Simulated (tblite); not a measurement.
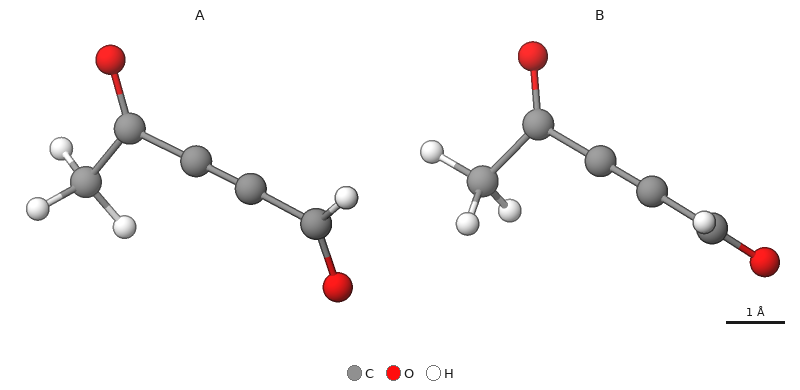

Two geometries of C5H4O2, drawn at one scale. One is the start of a relaxation, the other its converged end. The picture is a ball-and-stick view, seen at a tilt.

Level of theory: tblite 0.8.0, GFN2-xTB geometry optimisation, gas phase. 

Which one is relaxed?

Answer. Structure B is the relaxed one. The largest move after the best rigid fit is that of an H atom, 0.90 Å. Largest moves by element: H 0.90 Å, O 0.65 Å, C 0.26 Å. Among the contacts that change: C–O 1.265 → 1.199 Å, C–H 1.122 → 1.087 Å, C–H 1.089 → 1.109 Å, C–C 1.488 → 1.506 Å. Among the angles between lasting bonds that change: C–C–H 122.3° → 111.6°, C–C–O 117.0° → 126.0°, H–C–H 106.9° → 110.4°. Groups turn about C–C by about 45°. After 86 geometry steps the energy has fallen by 9.87 kcal/mol.

Time and hardware: the GFN2-xTB geometry optimisation behind this (11 atoms in its input) took 0.58 s on one thread of Arm Neoverse N1, with a peak memory of 0.18 GiB. The host was shared, so the time is rough.
